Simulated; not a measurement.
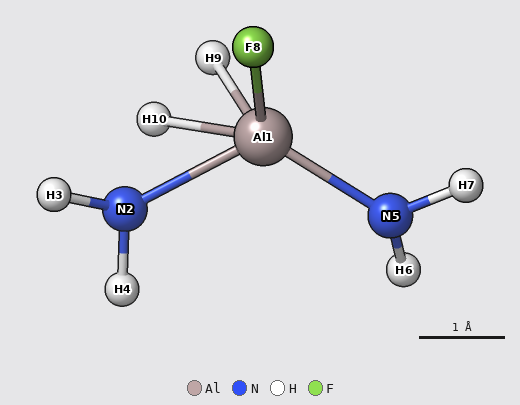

Fig. 1: The structure as given in the input (ball-and-stick view, seen at a tilt; atoms are numbered from 1 in the order of the input). Sticks mark near contacts.

# AlN2H6F: molecular dynamics (part 1 of 4)

- system: AlN2H6F
- method: RKS PBE-D4/6-31G*

It belongs to a series of runs on one base structure; here: dynamics from the highest image of the converged band. Figures and captions count atoms from 1; the log counts them from 0 in places.

**The input**
```yaml
crystal:
  periodic: [false, false, false]
  atoms:
    - { symbol: Al, position_ang: [0.135804, -0.187714, 0.1047] }
    - { symbol: "N", position_ang: [0.118437, -0.325622, 2.008202] }
    - { symbol: H, position_ang: [-0.727052, -0.071235, 2.529374] }
    - { symbol: H, position_ang: [0.944669, -0.125238, 2.580919] }
    - { symbol: "N", position_ang: [1.667038, 0.339934, -0.66358] }
    - { symbol: H, position_ang: [2.592302, 0.068717, -0.331659] }
    - { symbol: H, position_ang: [1.711775, 0.537548, -1.663537] }
    - { symbol: F, position_ang: [-1.326445, 0.279643, -0.563492] }
    - { symbol: H, position_ang: [-0.010831, -2.014409, 0.424044] }
    - { symbol: H, position_ang: [0.035203, -1.573924, 1.34643] }
basis:
  gaussian: { orbitals: "6-31G*" }
hamiltonian:
  xc: pbe
  dispersion: d4
md:
  timestep: 0.5
  n_steps: 200
  ensemble: nve
  temperature: 100.0
  initial_velocities: maxwell_boltzmann
  seed: 3562
```

Command:
```bash
dft run input.yaml --threads 1 --pin off --max-ram 2048MiB --backend cpu --events-out ev --progress --plain --runs-dir out
```

**Output**
```
Engine: dft, aarch64-unknown-linux-gnu
Functional definition: PBE
  parameter kappa = 0.804
  parameter beta = 0.06672455060314922
  exchange = pbe_x(kappa = kappa, mu = beta*pi^2/3)
  correlation = pbe_c(beta = beta)
968 factors; their error is unknown
mean field evaluation 1: about -12366.9869 eV, gradient 9.2e1 eV
mean field evaluation 2: about -12314.4181 eV, gradient 1.6e2 eV
mean field evaluation 4: about -12382.7014 eV, gradient 1.4e1 eV
mean field evaluation 8: about -12383.0641 eV, gradient 6.3e-2 eV
mean field evaluation 16: about -12383.0298 eV, gradient 6.8e-5 eV
mean field -12383.02976948 eV, -455.0679505095 hartree, gradient 6.8e-5 eV, S^2 0.000000; 0 other end points of the search recorded, 0 dependent functions left out
the calculation of the forces begins
reference -12383.02981682 eV, -455.0679522491 hartree; 21, 21 occupied and 55, 55 virtual orbitals, 968 factors
md step     0: t =     0.00 fs  T =   100.0 K  F+E_penalty+E_count = -12383.18351305 eV  E_kin = 0.103408 eV  conserved = -12383.08010505 eV  (25 SCF iters)
these checks for a lower state are left out or cut short: starts, cluster_reference, orbital_swaps, neighbouring_geometries, increment
968 factors; their error is unknown
mean field -12383.02622044 eV, -455.0678200845 hartree, gradient 6.5e-6 eV, S^2 0.000000; 0 other end points of the search recorded, 0 dependent functions left out
the calculation of the forces begins
reference -12383.02626775 eV, -455.0678218233 hartree; 21, 21 occupied and 55, 55 virtual orbitals, 968 factors
md step     1: t =     0.50 fs  T =    97.0 K  F+E_penalty+E_count = -12383.18035400 eV  E_kin = 0.100328 eV  conserved = -12383.08002625 eV  (30 SCF iters)
[... from here on the SCF iterations and repeated set-up lines of each step are left out, up to the last step ...]
md step     2: t =     1.00 fs  T =    88.9 K  F+E_penalty+E_count = -12383.17179203 eV  E_kin = 0.091966 eV  conserved = -12383.07982592 eV  (30 SCF iters)
md step     3: t =     1.50 fs  T =    78.7 K  F+E_penalty+E_count = -12383.16094041 eV  E_kin = 0.081356 eV  conserved = -12383.07958394 eV  (30 SCF iters)
md step     4: t =     2.00 fs  T =    69.8 K  F+E_penalty+E_count = -12383.15155691 eV  E_kin = 0.072157 eV  conserved = -12383.07940002 eV  (30 SCF iters)
md step     5: t =     2.50 fs  T =    64.9 K  F+E_penalty+E_count = -12383.14649672 eV  E_kin = 0.067149 eV  conserved = -12383.07934809 eV  (30 SCF iters)
md step     6: t =     3.00 fs  T =    64.9 K  F+E_penalty+E_count = -12383.14657314 eV  E_kin = 0.067134 eV  conserved = -12383.07943909 eV  (30 SCF iters)
md step     7: t =     3.50 fs  T =    68.4 K  F+E_penalty+E_count = -12383.15038288 eV  E_kin = 0.070764 eV  conserved = -12383.07961854 eV  (30 SCF iters)
md step     8: t =     4.00 fs  T =    72.9 K  F+E_penalty+E_count = -12383.15513628 eV  E_kin = 0.075337 eV  conserved = -12383.07979908 eV  (30 SCF iters)
md step     9: t =     4.50 fs  T =    75.5 K  F+E_penalty+E_count = -12383.15801045 eV  E_kin = 0.078108 eV  conserved = -12383.07990238 eV  (30 SCF iters)
md step    10: t =     5.00 fs  T =    74.9 K  F+E_penalty+E_count = -12383.15738436 eV  E_kin = 0.077498 eV  conserved = -12383.07988640 eV  (29 SCF iters)
md step    11: t =     5.50 fs  T =    71.3 K  F+E_penalty+E_count = -12383.15351367 eV  E_kin = 0.073759 eV  conserved = -12383.07975432 eV  (29 SCF iters)
md step    12: t =     6.00 fs  T =    66.7 K  F+E_penalty+E_count = -12383.14848103 eV  E_kin = 0.068928 eV  conserved = -12383.07955281 eV  (29 SCF iters)
md step    13: t =     6.50 fs  T =    63.9 K  F+E_penalty+E_count = -12383.14544996 eV  E_kin = 0.066090 eV  conserved = -12383.07936013 eV  (29 SCF iters)
md step    14: t =     7.00 fs  T =    65.9 K  F+E_penalty+E_count = -12383.14742938 eV  E_kin = 0.068170 eV  conserved = -12383.07925896 eV  (29 SCF iters)
md step    15: t =     7.50 fs  T =    74.2 K  F+E_penalty+E_count = -12383.15599110 eV  E_kin = 0.076694 eV  conserved = -12383.07929735 eV  (29 SCF iters)
md step    16: t =     8.00 fs  T =    88.1 K  F+E_penalty+E_count = -12383.17053768 eV  E_kin = 0.091078 eV  conserved = -12383.07945990 eV  (29 SCF iters)
md step    17: t =     8.50 fs  T =   105.3 K  F+E_penalty+E_count = -12383.18854846 eV  E_kin = 0.108877 eV  conserved = -12383.07967163 eV  (27 SCF iters)
md step    18: t =     9.00 fs  T =   122.7 K  F+E_penalty+E_count = -12383.20674125 eV  E_kin = 0.126908 eV  conserved = -12383.07983366 eV  (28 SCF iters)
md step    19: t =     9.50 fs  T =   138.0 K  F+E_penalty+E_count = -12383.22260879 eV  E_kin = 0.142741 eV  conserved = -12383.07986767 eV  (28 SCF iters)
md step    20: t =    10.00 fs  T =   150.8 K  F+E_penalty+E_count = -12383.23564413 eV  E_kin = 0.155896 eV  conserved = -12383.07974783 eV  (29 SCF iters)
md step    21: t =    10.50 fs  T =   162.7 K  F+E_penalty+E_count = -12383.24775346 eV  E_kin = 0.168243 eV  conserved = -12383.07951066 eV  (28 SCF iters)
md step    22: t =    11.00 fs  T =   177.4 K  F+E_penalty+E_count = -12383.26268864 eV  E_kin = 0.183444 eV  conserved = -12383.07924457 eV  (28 SCF iters)
md step    23: t =    11.50 fs  T =   198.8 K  F+E_penalty+E_count = -12383.28468080 eV  E_kin = 0.205623 eV  conserved = -12383.07905768 eV  (28 SCF iters)
md step    24: t =    12.00 fs  T =   229.9 K  F+E_penalty+E_count = -12383.31678528 eV  E_kin = 0.237749 eV  conserved = -12383.07903610 eV  (28 SCF iters)
md step    25: t =    12.50 fs  T =   271.1 K  F+E_penalty+E_count = -12383.35958455 eV  E_kin = 0.280368 eV  conserved = -12383.07921614 eV  (28 SCF iters)
md step    26: t =    13.00 fs  T =   320.2 K  F+E_penalty+E_count = -12383.41067079 eV  E_kin = 0.331079 eV  conserved = -12383.07959146 eV  (28 SCF iters)
md step    27: t =    13.50 fs  T =   372.0 K  F+E_penalty+E_count = -12383.46483629 eV  E_kin = 0.384701 eV  conserved = -12383.08013573 eV  (28 SCF iters, 3 dispersion substeps)
md step    28: t =    14.00 fs  T =   419.5 K  F+E_penalty+E_count = -12383.51463217 eV  E_kin = 0.433825 eV  conserved = -12383.08080767 eV  (28 SCF iters, 3 dispersion substeps)
md step    29: t =    14.50 fs  T =   454.3 K  F+E_penalty+E_count = -12383.55127627 eV  E_kin = 0.469788 eV  conserved = -12383.08148848 eV  (29 SCF iters, 3 dispersion substeps)
md step    30: t =    15.00 fs  T =   468.8 K  F+E_penalty+E_count = -12383.56670208 eV  E_kin = 0.484810 eV  conserved = -12383.08189228 eV  (29 SCF iters, 3 dispersion substeps)
md step    31: t =    15.50 fs  T =   460.6 K  F+E_penalty+E_count = -12383.55785573 eV  E_kin = 0.476270 eV  conserved = -12383.08158562 eV  (29 SCF iters, 3 dispersion substeps)
md step    32: t =    16.00 fs  T =   437.4 K  F+E_penalty+E_count = -12383.53258184 eV  E_kin = 0.452256 eV  conserved = -12383.08032601 eV  (29 SCF iters, 3 dispersion substeps)
md step    33: t =    16.50 fs  T =   419.1 K  F+E_penalty+E_count = -12383.51202112 eV  E_kin = 0.433387 eV  conserved = -12383.07863405 eV  (29 SCF iters, 3 dispersion substeps)
md step    34: t =    17.00 fs  T =   429.6 K  F+E_penalty+E_count = -12383.52203672 eV  E_kin = 0.444242 eV  conserved = -12383.07779495 eV  (29 SCF iters, 3 dispersion substeps)
md step    35: t =    17.50 fs  T =   479.8 K  F+E_penalty+E_count = -12383.57482526 eV  E_kin = 0.496147 eV  conserved = -12383.07867861 eV  (29 SCF iters, 3 dispersion substeps)
md step    36: t =    18.00 fs  T =   557.4 K  F+E_penalty+E_count = -12383.65711598 eV  E_kin = 0.576440 eV  conserved = -12383.08067593 eV  (27 SCF iters, 3 dispersion substeps)
md step    37: t =    18.50 fs  T =   634.9 K  F+E_penalty+E_count = -12383.73886361 eV  E_kin = 0.656494 eV  conserved = -12383.08236932 eV  (29 SCF iters, 3 dispersion substeps)
md step    38: t =    19.00 fs  T =   687.2 K  F+E_penalty+E_count = -12383.79355831 eV  E_kin = 0.710643 eV  conserved = -12383.08291559 eV  (29 SCF iters, 3 dispersion substeps)
md step    39: t =    19.50 fs  T =   704.8 K  F+E_penalty+E_count = -12383.81124265 eV  E_kin = 0.728837 eV  conserved = -12383.08240534 eV  (29 SCF iters, 3 dispersion substeps)
md step    40: t =    20.00 fs  T =   693.2 K  F+E_penalty+E_count = -12383.79819238 eV  E_kin = 0.716833 eV  conserved = -12383.08135911 eV  (29 SCF iters, 3 dispersion substeps)
md step    41: t =    20.50 fs  T =   666.6 K  F+E_penalty+E_count = -12383.76959853 eV  E_kin = 0.689335 eV  conserved = -12383.08026308 eV  (28 SCF iters, 3 dispersion substeps)
md step    42: t =    21.00 fs  T =   640.9 K  F+E_penalty+E_count = -12383.74211516 eV  E_kin = 0.662702 eV  conserved = -12383.07941361 eV  (28 SCF iters, 3 dispersion substeps)
md step    43: t =    21.50 fs  T =   628.7 K  F+E_penalty+E_count = -12383.72901358 eV  E_kin = 0.650083 eV  conserved = -12383.07893013 eV  (28 SCF iters, 3 dispersion substeps)
md step    44: t =    22.00 fs  T =   637.5 K  F+E_penalty+E_count = -12383.73803549 eV  E_kin = 0.659224 eV  conserved = -12383.07881134 eV  (28 SCF iters, 3 dispersion substeps)
md step    45: t =    22.50 fs  T =   669.4 K  F+E_penalty+E_count = -12383.77117963 eV  E_kin = 0.692178 eV  conserved = -12383.07900122 eV  (28 SCF iters, 3 dispersion substeps)
md step    46: t =    23.00 fs  T =   721.4 K  F+E_penalty+E_count = -12383.82544190 eV  E_kin = 0.745993 eV  conserved = -12383.07944929 eV  (28 SCF iters, 3 dispersion substeps)
md step    47: t =    23.50 fs  T =   786.7 K  F+E_penalty+E_count = -12383.89360974 eV  E_kin = 0.813470 eV  conserved = -12383.08013988 eV  (28 SCF iters, 3 dispersion substeps)
md step    48: t =    24.00 fs  T =   854.5 K  F+E_penalty+E_count = -12383.96467665 eV  E_kin = 0.883608 eV  conserved = -12383.08106856 eV  (28 SCF iters, 3 dispersion substeps)
md step    49: t =    24.50 fs  T =   911.1 K  F+E_penalty+E_count = -12384.02426003 eV  E_kin = 0.942108 eV  conserved = -12383.08215200 eV  (29 SCF iters, 3 dispersion substeps)
md step    50: t =    25.00 fs  T =   941.2 K  F+E_penalty+E_count = -12384.05637171 eV  E_kin = 0.973282 eV  conserved = -12383.08308955 eV  (29 SCF iters, 3 dispersion substeps)
md step    51: t =    25.50 fs  T =   933.4 K  F+E_penalty+E_count = -12384.04846742 eV  E_kin = 0.965184 eV  conserved = -12383.08328370 eV  (28 SCF iters, 3 dispersion substeps)
md step    52: t =    26.00 fs  T =   888.1 K  F+E_penalty+E_count = -12384.00044400 eV  E_kin = 0.918341 eV  conserved = -12383.08210338 eV  (29 SCF iters, 3 dispersion substeps)
md step    53: t =    26.50 fs  T =   825.2 K  F+E_penalty+E_count = -12383.93299033 eV  E_kin = 0.853293 eV  conserved = -12383.07969760 eV  (29 SCF iters, 3 dispersion substeps)
md step    54: t =    27.00 fs  T =   779.4 K  F+E_penalty+E_count = -12383.88362201 eV  E_kin = 0.805995 eV  conserved = -12383.07762655 eV  (29 SCF iters, 3 dispersion substeps)
md step    55: t =    27.50 fs  T =   778.9 K  F+E_penalty+E_count = -12383.88322222 eV  E_kin = 0.805489 eV  conserved = -12383.07773344 eV  (26 SCF iters, 3 dispersion substeps)
md step    56: t =    28.00 fs  T =   822.2 K  F+E_penalty+E_count = -12383.93016760 eV  E_kin = 0.850225 eV  conserved = -12383.07994287 eV  (29 SCF iters, 3 dispersion substeps)
md step    57: t =    28.50 fs  T =   879.2 K  F+E_penalty+E_count = -12383.99147444 eV  E_kin = 0.909160 eV  conserved = -12383.08231454 eV  (29 SCF iters, 3 dispersion substeps)
md step    58: t =    29.00 fs  T =   915.7 K  F+E_penalty+E_count = -12384.03021180 eV  E_kin = 0.946923 eV  conserved = -12383.08328915 eV  (29 SCF iters, 3 dispersion substeps)
md step    59: t =    29.50 fs  T =   915.0 K  F+E_penalty+E_count = -12384.02901570 eV  E_kin = 0.946225 eV  conserved = -12383.08279055 eV  (29 SCF iters, 3 dispersion substeps)
md step    60: t =    30.00 fs  T =   881.3 K  F+E_penalty+E_count = -12383.99292119 eV  E_kin = 0.911363 eV  conserved = -12383.08155824 eV  (29 SCF iters, 3 dispersion substeps)
md step    61: t =    30.50 fs  T =   830.7 K  F+E_penalty+E_count = -12383.93927862 eV  E_kin = 0.858984 eV  conserved = -12383.08029438 eV  (29 SCF iters, 3 dispersion substeps)
md step    62: t =    31.00 fs  T =   781.1 K  F+E_penalty+E_count = -12383.88707159 eV  E_kin = 0.807707 eV  conserved = -12383.07936462 eV  (29 SCF iters, 3 dispersion substeps)
md step    63: t =    31.50 fs  T =   746.5 K  F+E_penalty+E_count = -12383.85082528 eV  E_kin = 0.771971 eV  conserved = -12383.07885433 eV  (28 SCF iters, 3 dispersion substeps)
md step    64: t =    32.00 fs  T =   735.0 K  F+E_penalty+E_count = -12383.83877659 eV  E_kin = 0.760061 eV  conserved = -12383.07871588 eV  (28 SCF iters, 3 dispersion substeps)
md step    65: t =    32.50 fs  T =   748.9 K  F+E_penalty+E_count = -12383.85326752 eV  E_kin = 0.774381 eV  conserved = -12383.07888683 eV  (29 SCF iters, 3 dispersion substeps)
md step    66: t =    33.00 fs  T =   785.4 K  F+E_penalty+E_count = -12383.89156494 eV  E_kin = 0.812214 eV  conserved = -12383.07935139 eV  (29 SCF iters, 3 dispersion substeps)
md step    67: t =    33.50 fs  T =   837.5 K  F+E_penalty+E_count = -12383.94617408 eV  E_kin = 0.866043 eV  conserved = -12383.08013121 eV  (29 SCF iters, 3 dispersion substeps)
md step    68: t =    34.00 fs  T =   893.1 K  F+E_penalty+E_count = -12384.00475227 eV  E_kin = 0.923537 eV  conserved = -12383.08121491 eV  (29 SCF iters, 3 dispersion substeps)
md step    69: t =    34.50 fs  T =   936.4 K  F+E_penalty+E_count = -12384.05071328 eV  E_kin = 0.968286 eV  conserved = -12383.08242738 eV  (29 SCF iters, 3 dispersion substeps)
md step    70: t =    35.00 fs  T =   950.7 K  F+E_penalty+E_count = -12384.06642478 eV  E_kin = 0.983130 eV  conserved = -12383.08329466 eV  (29 SCF iters, 3 dispersion substeps)
md step    71: t =    35.50 fs  T =   926.1 K  F+E_penalty+E_count = -12384.04073109 eV  E_kin = 0.957642 eV  conserved = -12383.08308871 eV  (29 SCF iters, 3 dispersion substeps)
md step    72: t =    36.00 fs  T =   868.5 K  F+E_penalty+E_count = -12383.97946111 eV  E_kin = 0.898090 eV  conserved = -12383.08137154 eV  (29 SCF iters, 3 dispersion substeps)
md step    73: t =    36.50 fs  T =   804.1 K  F+E_penalty+E_count = -12383.91046118 eV  E_kin = 0.831549 eV  conserved = -12383.07891229 eV  (28 SCF iters, 3 dispersion substeps)
md step    74: t =    37.00 fs  T =   767.2 K  F+E_penalty+E_count = -12383.87093956 eV  E_kin = 0.793302 eV  conserved = -12383.07763760 eV  (29 SCF iters, 3 dispersion substeps)
md step    75: t =    37.50 fs  T =   774.6 K  F+E_penalty+E_count = -12383.87972574 eV  E_kin = 0.801038 eV  conserved = -12383.07868776 eV  (29 SCF iters, 3 dispersion substeps)
md step    76: t =    38.00 fs  T =   812.8 K  F+E_penalty+E_count = -12383.92147232 eV  E_kin = 0.840505 eV  conserved = -12383.08096770 eV  (29 SCF iters, 3 dispersion substeps)
md step    77: t =    38.50 fs  T =   850.3 K  F+E_penalty+E_count = -12383.96179735 eV  E_kin = 0.879236 eV  conserved = -12383.08256181 eV  (29 SCF iters, 3 dispersion substeps)
md step    78: t =    39.00 fs  T =   862.7 K  F+E_penalty+E_count = -12383.97480640 eV  E_kin = 0.892100 eV  conserved = -12383.08270636 eV  (29 SCF iters, 3 dispersion substeps)
md step    79: t =    39.50 fs  T =   845.0 K  F+E_penalty+E_count = -12383.95563057 eV  E_kin = 0.873772 eV  conserved = -12383.08185808 eV  (29 SCF iters, 3 dispersion substeps)
md step    80: t =    40.00 fs  T =   806.8 K  F+E_penalty+E_count = -12383.91509788 eV  E_kin = 0.834337 eV  conserved = -12383.08076076 eV  (29 SCF iters, 3 dispersion substeps)
md step    81: t =    40.50 fs  T =   763.1 K  F+E_penalty+E_count = -12383.86899944 eV  E_kin = 0.789126 eV  conserved = -12383.07987327 eV  (29 SCF iters, 3 dispersion substeps)
md step    82: t =    41.00 fs  T =   726.7 K  F+E_penalty+E_count = -12383.83079456 eV  E_kin = 0.751469 eV  conserved = -12383.07932551 eV  (29 SCF iters, 3 dispersion substeps)
md step    83: t =    41.50 fs  T =   706.0 K  F+E_penalty+E_count = -12383.80910819 eV  E_kin = 0.730032 eV  conserved = -12383.07907621 eV  (28 SCF iters, 3 dispersion substeps)
md step    84: t =    42.00 fs  T =   704.9 K  F+E_penalty+E_count = -12383.80796303 eV  E_kin = 0.728900 eV  conserved = -12383.07906273 eV  (28 SCF iters, 3 dispersion substeps)
md step    85: t =    42.50 fs  T =   723.6 K  F+E_penalty+E_count = -12383.82754934 eV  E_kin = 0.748275 eV  conserved = -12383.07927450 eV  (29 SCF iters, 3 dispersion substeps)
md step    86: t =    43.00 fs  T =   758.8 K  F+E_penalty+E_count = -12383.86437495 eV  E_kin = 0.784619 eV  conserved = -12383.07975561 eV  (29 SCF iters, 3 dispersion substeps)
md step    87: t =    43.50 fs  T =   802.8 K  F+E_penalty+E_count = -12383.91073372 eV  E_kin = 0.830183 eV  conserved = -12383.08055105 eV  (29 SCF iters, 3 dispersion substeps)
md step    88: t =    44.00 fs  T =   843.9 K  F+E_penalty+E_count = -12383.95431806 eV  E_kin = 0.872712 eV  conserved = -12383.08160635 eV  (29 SCF iters, 3 dispersion substeps)
md step    89: t =    44.50 fs  T =   867.3 K  F+E_penalty+E_count = -12383.97950927 eV  E_kin = 0.896874 eV  conserved = -12383.08263539 eV  (29 SCF iters, 3 dispersion substeps)
md step    90: t =    45.00 fs  T =   859.8 K  F+E_penalty+E_count = -12383.97219423 eV  E_kin = 0.889141 eV  conserved = -12383.08305363 eV  (29 SCF iters, 3 dispersion substeps)
md step    91: t =    45.50 fs  T =   818.5 K  F+E_penalty+E_count = -12383.92865621 eV  E_kin = 0.846438 eV  conserved = -12383.08221828 eV  (29 SCF iters, 3 dispersion substeps)
md step    92: t =    46.00 fs  T =   758.3 K  F+E_penalty+E_count = -12383.86430386 eV  E_kin = 0.784138 eV  conserved = -12383.08016569 eV  (29 SCF iters, 3 dispersion substeps)
md step    93: t =    46.50 fs  T =   709.2 K  F+E_penalty+E_count = -12383.81156559 eV  E_kin = 0.733351 eV  conserved = -12383.07821502 eV  (27 SCF iters, 3 dispersion substeps)
md step    94: t =    47.00 fs  T =   698.0 K  F+E_penalty+E_count = -12383.79985325 eV  E_kin = 0.721802 eV  conserved = -12383.07805105 eV  (29 SCF iters, 3 dispersion substeps)
md step    95: t =    47.50 fs  T =   727.1 K  F+E_penalty+E_count = -12383.83167644 eV  E_kin = 0.751911 eV  conserved = -12383.07976581 eV  (29 SCF iters, 3 dispersion substeps)
md step    96: t =    48.00 fs  T =   773.2 K  F+E_penalty+E_count = -12383.88134325 eV  E_kin = 0.799601 eV  conserved = -12383.08174247 eV  (30 SCF iters, 3 dispersion substeps)
md step    97: t =    48.50 fs  T =   807.6 K  F+E_penalty+E_count = -12383.91775410 eV  E_kin = 0.835163 eV  conserved = -12383.08259130 eV  (29 SCF iters, 3 dispersion substeps)
md step    98: t =    49.00 fs  T =   815.3 K  F+E_penalty+E_count = -12383.92527995 eV  E_kin = 0.843050 eV  conserved = -12383.08222978 eV  (29 SCF iters, 3 dispersion substeps)
md step    99: t =    49.50 fs  T =   798.1 K  F+E_penalty+E_count = -12383.90656243 eV  E_kin = 0.825248 eV  conserved = -12383.08131464 eV  (29 SCF iters, 3 dispersion substeps)
md step   100: t =    50.00 fs  T =   767.1 K  F+E_penalty+E_count = -12383.87371504 eV  E_kin = 0.793287 eV  conserved = -12383.08042813 eV  (29 SCF iters, 3 dispersion substeps)
md step   101: t =    50.50 fs  T =   734.7 K  F+E_penalty+E_count = -12383.83955870 eV  E_kin = 0.759755 eV  conserved = -12383.07980395 eV  (29 SCF iters, 3 dispersion substeps)
md step   102: t =    51.00 fs  T =   710.0 K  F+E_penalty+E_count = -12383.81359863 eV  E_kin = 0.734161 eV  conserved = -12383.07943737 eV  (29 SCF iters, 3 dispersion substeps)
```

The PBE-D4/6-31G* dynamics run behind this (10 atoms in its input) took 8.1 min of wall time on one thread of Arm Neoverse V1, with a peak memory of 0.11 GiB. The host was shared, so the time is rough. The program was a development build.
